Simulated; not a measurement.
## Geometry relaxation of BH₄OF

System: BH₄OF.
Method: RKS B3LYP/cc-pVDZ.

The input holds or restrains some coordinates. It belongs to a series of runs on one base structure; here: pulled along the bonds that form and break, towards end B. Figures and captions count atoms from 1; the log counts them from 0 in places.

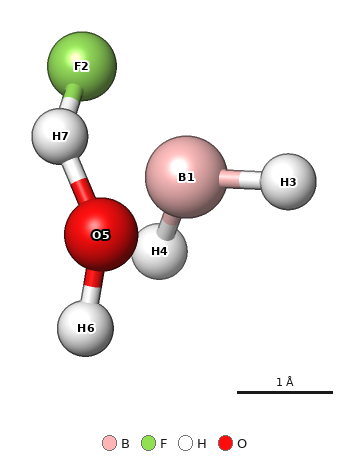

Figure 1. The starting structure (ball-and-stick view, seen at a tilt; atoms are numbered from 1 in the order of the input). Bond lengths as drawn: B–H 1.19 Å, F–H 1.04 Å and H–O 1.01 to 1.13 Å.

Input:
```yaml
crystal:
  periodic: [false, false, false]
  atoms:
    - { symbol: B, position_ang: [0.0, 0.0, 0.0] }
    - { symbol: F, position_ang: [0.0, 0.0, 1.67] }
    - { symbol: H, position_ang: [1.0305, 0.0, -0.595] }
    - { symbol: H, position_ang: [-1.0305, 0.0, -0.595] }
    - { symbol: O, position_ang: [0.0715, -1.6212, 0.5392] }
    - { symbol: H, position_ang: [-0.475, -2.2058, -0.077] }
    - { symbol: H, position_ang: [0.0453, -1.0266, 1.5024] }
basis:
  gaussian: { orbitals: cc-pVDZ }
hamiltonian:
  xc: b3lyp
relax:
  f_tol: 0.15
  max_steps: 25
  restrain:
    - { distance: [0, 4], at: 1.41, k: 30.0 }
    - { distance: [6, 1], at: 0.92, k: 30.0 }
    - { distance: [0, 1], at: 2.52, k: 30.0 }
    - { distance: [6, 4], at: 2.21, k: 30.0 }
```

Launched with:
```bash
dft run input.yaml --threads 1 --pin off --max-ram 2048MiB --backend cpu --events-out ev --progress --plain --runs-dir out
```

What the program printed:
```
The last accepted step is kept in [file] (removed where the run ends without a failure and the disk answers)
Engine: dft, x86_64-unknown-linux-gnu
Functional definition: B3LYP
  parameter a0 = 0.2
  parameter ax = 0.72
  parameter ac = 0.81
  exchange = (1 - a0 - ax)*slater_x + ax*b88_x + a0*exact_x
  correlation = (1 - ac)*vwn_rpa_c + ac*lyp_c
643 factors; integrals over basis functions are off by at most 4.4e-4 eV
mean field evaluation 1: about -5500.7464 eV, gradient 4.7e1 eV
mean field evaluation 2: about -5494.8135 eV, gradient 7.4e1 eV
mean field evaluation 4: about -5504.5218 eV, gradient 2.8e0 eV
mean field evaluation 8: about -5504.5316 eV, gradient 2.0e-2 eV
mean field -5504.53161247 eV, -202.2878056528 hartree, gradient 5.0e-5 eV, S^2 0.000000; 0 other end points of the search recorded, 0 dependent functions left out
the calculation of the forces begins
reference -5504.53180477 eV, -202.2878127198 hartree; 13, 13 occupied and 49, 49 virtual orbitals, 643 factors
relax step   1: F+E_penalty+E_count = -5504.53161247 eV  Δ(F+E_penalty+E_count) = +0.000e0 eV  max|allowed force component| = 5.546e0 eV/Å  E_restraint = 29.83103773 eV  max|allowed force component, restraints' pulls added| = 3.490e1 eV/Å  Δτ_max = 0.0000 Å  (21 SCF iters, accepted)
  distance B 0 - O 4 = 1.7100 Å
  distance H 6 - F 1 = 1.0412 Å
  distance B 0 - F 1 = 1.6700 Å
  distance H 6 - O 4 = 1.1322 Å
these checks for a lower state are left out or cut short: starts, cluster_reference, orbital_swaps, neighbouring_geometries, increment
643 factors; integrals over basis functions are off by at most 4.6e-4 eV
mean field evaluation 16: about -5505.4336 eV, gradient 1.3e-2 eV
mean field -5505.43185023 eV, -202.3208887801 hartree, gradient 3.1e-5 eV, S^2 0.000000; 0 other end points of the search recorded, 0 dependent functions left out
[... from here on the field's lines of each further geometry are left out, up to the last ...]
relax step   2: F+E_penalty+E_count = -5505.43185023 eV  Δ(F+E_penalty+E_count) = -9.002e-1 eV  max|allowed force component| = 4.470e0 eV/Å  E_restraint = 12.93906613 eV  max|allowed force component, restraints' pulls added| = 2.088e1 eV/Å  Δτ_max = 0.1904 Å  (28 SCF iters, accepted)
relax step   3: F+E_penalty+E_count = -5506.03050934 eV  Δ(F+E_penalty+E_count) = -5.987e-1 eV  max|allowed force component| = 3.385e0 eV/Å  E_restraint = 3.42116408 eV  max|allowed force component, restraints' pulls added| = 1.107e1 eV/Å  Δτ_max = 0.1948 Å  (29 SCF iters, accepted)
relax step   4: F+E_penalty+E_count = -5506.33133571 eV  Δ(F+E_penalty+E_count) = -3.008e-1 eV  max|allowed force component| = 2.389e0 eV/Å  E_restraint = 0.05887360 eV  max|allowed force component, restraints' pulls added| = 4.266e0 eV/Å  Δτ_max = 0.1981 Å  (28 SCF iters, accepted)
relax step   5: F+E_penalty+E_count = -5506.48410754 eV  Δ(F+E_penalty+E_count) = -1.528e-1 eV  max|allowed force component| = 1.109e0 eV/Å  E_restraint = 0.02152004 eV  max|allowed force component, restraints' pulls added| = 1.674e0 eV/Å  Δτ_max = 0.1998 Å  (27 SCF iters, accepted)
relax step   6: F+E_penalty+E_count = -5506.38885033 eV  Δ(F+E_penalty+E_count) = +9.526e-2 eV  max|allowed force component| = 2.450e0 eV/Å  E_restraint = 0.10331488 eV  max|allowed force component, restraints' pulls added| = 4.482e0 eV/Å  Δτ_max = 0.1976 Å  (29 SCF iters, rejected (line search))
relax step   7: F+E_penalty+E_count = -5506.51610190 eV  Δ(F+E_penalty+E_count) = -3.199e-2 eV  max|allowed force component| = 5.701e-1 eV/Å  E_restraint = 0.01355757 eV  max|allowed force component, restraints' pulls added| = 7.819e-1 eV/Å  Δτ_max = 0.0988 Å  (24 SCF iters, accepted)
relax step   8: F+E_penalty+E_count = -5506.51663969 eV  Δ(F+E_penalty+E_count) = -5.378e-4 eV  max|allowed force component| = 6.537e-1 eV/Å  E_restraint = 0.02018907 eV  max|allowed force component, restraints' pulls added| = 1.355e0 eV/Å  Δτ_max = 0.0975 Å  (27 SCF iters, rejected (line search))
relax step   9: F+E_penalty+E_count = -5506.52398612 eV  Δ(F+E_penalty+E_count) = -7.884e-3 eV  max|allowed force component| = 5.795e-1 eV/Å  E_restraint = 0.01067092 eV  max|allowed force component, restraints' pulls added| = 3.092e-1 eV/Å  Δτ_max = 0.0488 Å  (23 SCF iters, accepted)
the calculation of the forces begins
reference -5506.52453777 eV, -202.3610443067 hartree; 13, 13 occupied and 49, 49 virtual orbitals, 643 factors
relax step  10: F+E_penalty+E_count = -5506.52434576 eV  Δ(F+E_penalty+E_count) = -3.596e-4 eV  max|allowed force component| = 6.872e-1 eV/Å  E_restraint = 0.00860259 eV  max|allowed force component, restraints' pulls added| = 3.845e-2 eV/Å  Δτ_max = 0.0313 Å  (23 SCF iters, accepted)
```

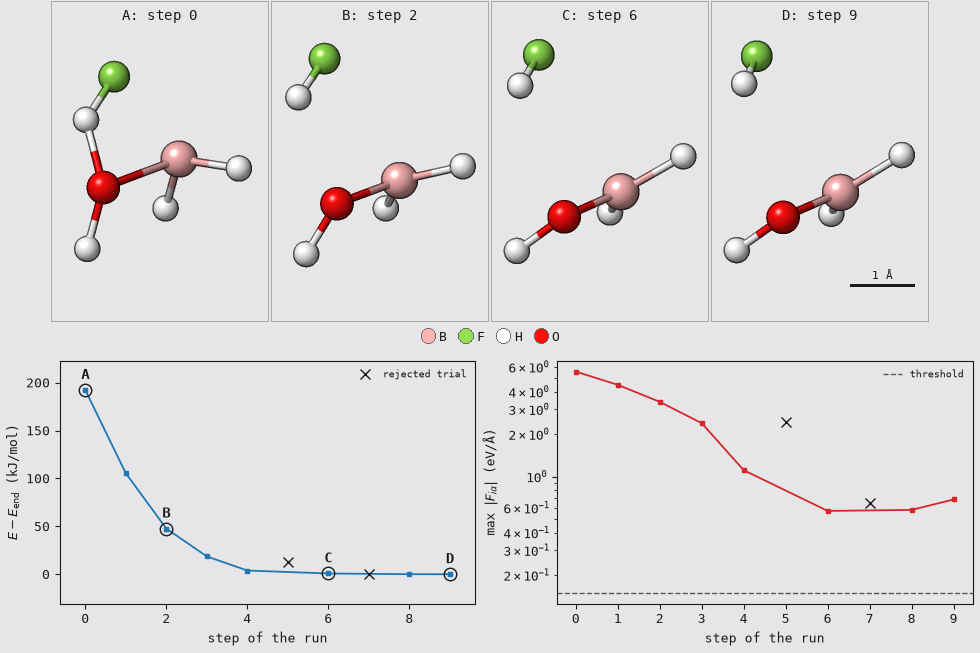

Figure 2. Frames of the restrained relaxation (ball-and-stick view, seen at a tilt) above the curves, on which the letters mark them (the first geometry is step 0 here and step 1 in the log).

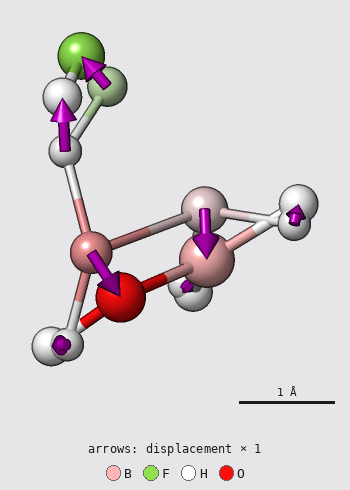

Figure 3. Start (faint) and end (solid) with the displacements as pink arrows, at true length (ball-and-stick view, seen at a tilt). The two geometries are laid on each other by the best rigid fit. The energy falls by 192.3 kJ/mol in 9 geometry steps. Largest force component: 5.5 eV/Å at the start, 0.69 eV/Å at the end. The line search rejected the trial steps at points 5, 7 (counted from 0) and went back. The largest moves after the best rigid fit, 0.58 Å, are those of B1 and H7. Largest moves by element: H 0.58 Å, B 0.57 Å, O 0.57 Å, F 0.43 Å. Distances before and after: O5–H7 1.132 → 2.207 Å, B1–O5 1.710 → 1.388 Å, F2–H7 1.041 → 0.928 Å, O5–H6 1.010 → 0.968 Å. Bonds break: O5–H7 (1.13 → 2.21 Å). Among the angles that change: H4–B1–O5 101.2° → 120.6°, H3–B1–O5 97.0° → 115.3°, H3–B1–H4 120.0° → 123.8°. (Atoms are counted from 1 in the order of the input.)

```
  distance B 0 - O 4 = 1.3878 Å
  distance H 6 - F 1 = 0.9282 Å
  distance B 0 - F 1 = 2.5223 Å
  distance H 6 - O 4 = 2.2073 Å
643 factors; integrals over basis functions are off by at most 5.9e-4 eV
mean field -5506.52434576 eV, -202.3610372505 hartree, gradient 2.2e-5 eV, S^2 0.000000; 1 other end points of the search recorded, 0 dependent functions left out
the calculation of the forces begins
reference -5506.52453777 eV, -202.3610443067 hartree; 13, 13 occupied and 49, 49 virtual orbitals, 643 factors
Total energy: -5506.52453777 eV, -202.3610443067 hartree
Atom 0 at     0.028330    -0.413657    -0.392047 Å, force     0.063431    -0.670847     0.103050 eV/Å
Atom 1 at    -0.120117     0.060282     2.080835 Å, force    -0.107438     0.222352     0.090952 eV/Å
Atom 2 at     1.057612     0.202499    -0.461600 Å, force     0.006238    -0.003927    -0.001348 eV/Å
Atom 3 at    -1.041341     0.027686    -0.730575 Å, force    -0.006676     0.000978     0.016885 eV/Å
Atom 4 at     0.155921    -1.741377    -0.008848 Å, force    -0.055788     0.687237    -0.072979 eV/Å
Atom 5 at    -0.693029    -2.206371    -0.020115 Å, force     0.000166     0.009979    -0.026414 eV/Å
Atom 6 at     0.254424    -0.782663     1.976949 Å, force     0.100067    -0.245772    -0.110147 eV/Å
Dipole moment:    -0.163820    -0.427510     0.006740 e Å
```

Trajectory as extended XYZ (Å, eV, eV/Å), 10 frames, from step=1 to step=10:
```
7
Properties=species:S:1:pos:R:3:forces:R:3 step=1 energy=-5504.53161
B     0.0000    0.0000    0.0000    0.2975  -4.4590   0.8558
F     0.0000    0.0000    1.6700    0.0948   5.5463   0.7765
H     1.0305    0.0000   -0.5950    0.5514   1.4577   0.4244
H    -1.0305    0.0000   -0.5950   -0.6107   1.1707   0.4324
O     0.0715   -1.6212    0.5392   -0.4526  -2.4179  -4.5600
H    -0.4750   -2.2058   -0.0770    0.8333   0.8375   1.8187
H     0.0453   -1.0266    1.5024   -0.7135  -2.1353   0.2522
7
Properties=species:S:1:pos:R:3:forces:R:3 step=2 energy=-5505.43185
B     0.0044   -0.1375   -0.1173    0.0408  -4.4701   0.2869
F     0.0042    0.0541    1.8525    0.1142   0.0106  -0.6063
H     1.0596    0.0295   -0.6093    0.6232   1.3808   0.3891
H    -1.0578    0.0220   -0.6068   -0.5572   1.0418   0.2640
O     0.0848   -1.6460    0.3662    0.7279   1.9484  -0.0756
H    -0.4938   -2.2367   -0.1079   -0.7388  -0.2770  -0.0861
H     0.0403   -0.9390    1.6672   -0.2102   0.3656  -0.1721
7
Properties=species:S:1:pos:R:3:forces:R:3 step=3 energy=-5506.03051
B     0.0058   -0.2663   -0.2492    0.1199  -3.3852   0.0190
F     0.0052    0.0720    1.9830   -0.0328   0.6368   0.0794
H     1.0749    0.0522   -0.6068    0.5531   1.2419   0.2537
H    -1.0721    0.0379   -0.6071   -0.5317   0.7641  -0.0296
O     0.1157   -1.6444    0.2116    1.0796   1.7230   0.0508
H    -0.5218   -2.2515   -0.1290   -1.2418  -0.5107  -0.1471
H     0.0342   -0.8535    1.8421    0.0538  -0.4700  -0.2262
7
Properties=species:S:1:pos:R:3:forces:R:3 step=4 energy=-5506.33134
B     0.0226   -0.3952   -0.3967    0.2741   0.3669   0.0701
F     0.0002    0.1092    2.0717   -0.1027   0.9425   0.1991
H     1.0978    0.1347   -0.5815   -0.3807   0.3460   0.0138
H    -1.0847    0.0599   -0.6017    0.2528  -0.0487  -0.1947
O     0.2001   -1.6711    0.0343   -1.9936  -2.3891  -0.4788
H    -0.6158   -2.2852   -0.1030    1.8112   1.6552   0.5755
H     0.0216   -0.8060    2.0215    0.1390  -0.8728  -0.1851
7
Properties=species:S:1:pos:R:3:forces:R:3 step=5 energy=-5506.48411
B     0.0035   -0.4072   -0.3628    0.2579  -0.3780  -0.2927
F    -0.0076    0.1269    2.0973   -0.1036   0.0269   0.0486
H     1.0523    0.1960   -0.3969   -0.2664   0.0431   0.0053
H    -1.0623    0.0112   -0.7529    0.0803   0.0600   0.1327
O     0.1502   -1.7312   -0.0146   -1.1090  -0.5314   0.0885
H    -0.6829   -2.2761   -0.0863    1.0621   0.8897   0.0764
H     0.1887   -0.7731    1.9607    0.0787  -0.1102  -0.0587
7
Properties=species:S:1:pos:R:3:forces:R:3 step=6 energy=-5506.38885 accepted=F
B     0.0123   -0.4194   -0.3844   -0.0578  -0.7921   0.2312
F    -0.1397    0.0954    2.0800    1.5100  -2.4495  -0.3591
H     1.0464    0.2132   -0.3213   -0.2340  -0.1885  -0.1587
H    -1.0444    0.0163   -0.7902    0.1889   0.0185   0.0500
O     0.1143   -1.7616   -0.0230   -0.1938   0.6675  -0.0202
H    -0.7300   -2.2523   -0.0540    0.3543   0.3681  -0.0954
H     0.3829   -0.7452    1.9375   -1.5676   2.3760   0.3522
7
Properties=species:S:1:pos:R:3:forces:R:3 step=7 energy=-5506.51610
B     0.0335   -0.4047   -0.3896   -0.0995  -0.5702   0.0124
F    -0.0787    0.0839    2.0789   -0.0678   0.1038   0.0752
H     1.0677    0.1992   -0.4944   -0.0347   0.0276   0.0261
H    -1.0512    0.0331   -0.7008    0.1107   0.0058   0.0278
O     0.1675   -1.7288   -0.0112   -0.5182   0.0991  -0.0065
H    -0.6761   -2.2309   -0.0239    0.5291   0.4564  -0.0263
H     0.1791   -0.8053    1.9858    0.0805  -0.1225  -0.1087
7
Properties=species:S:1:pos:R:3:forces:R:3 step=8 energy=-5506.51664 accepted=F
B     0.0364   -0.4126   -0.3802   -0.1537  -0.6537  -0.1335
F    -0.1529    0.0633    2.0938    0.3350  -0.6261  -0.0710
H     1.0678    0.1953   -0.4873    0.0169  -0.0182   0.1030
H    -1.0378    0.0339   -0.7108    0.0671   0.0092   0.0739
O     0.1533   -1.7448   -0.0166   -0.0193   0.5842   0.0089
H    -0.6954   -2.2148   -0.0266    0.0807   0.1296  -0.0123
H     0.2705   -0.7740    1.9723   -0.3268   0.5751   0.0309
7
Properties=species:S:1:pos:R:3:forces:R:3 step=9 energy=-5506.52399
B     0.0289   -0.4141   -0.3885    0.0009  -0.5795   0.0947
F    -0.0964    0.0800    2.0803   -0.0755   0.1453   0.0798
H     1.0589    0.1994   -0.4702   -0.0037   0.0084   0.0138
H    -1.0469    0.0284   -0.7149    0.0513  -0.0212   0.0035
O     0.1584   -1.7388   -0.0027   -0.2346   0.4579  -0.1188
H    -0.6854   -2.2212   -0.0439    0.1904   0.1617   0.0322
H     0.2244   -0.7873    1.9846    0.0713  -0.1726  -0.1052
7
Properties=species:S:1:pos:R:3:forces:R:3 step=10 energy=-5506.52435
B     0.0283   -0.4137   -0.3920    0.0634  -0.6708   0.1031
F    -0.1201    0.0603    2.0808   -0.1074   0.2224   0.0910
H     1.0576    0.2025   -0.4616    0.0062  -0.0039  -0.0013
H    -1.0413    0.0277   -0.7306   -0.0067   0.0010   0.0169
O     0.1559   -1.7414   -0.0088   -0.0558   0.6872  -0.0730
H    -0.6930   -2.2064   -0.0201    0.0002   0.0100  -0.0264
H     0.2544   -0.7827    1.9769    0.1001  -0.2458  -0.1101
```

Results in brief:

| quantity | value |
| --- | --- |
| outcome | converged under the restraints of the input |
| total energy | −5506.5245 eV |
| mean-field energy | −5506.5245 eV |
| largest force (length of the vector) at the end, held atoms and coordinates included | 0.693 eV/Å |
| hardware | 1 thread of AMD EPYC (Zen 5), 32 GiB of memory available, shared host |
| wall time | 6.5 s |
| peak memory | 0.15 GiB |
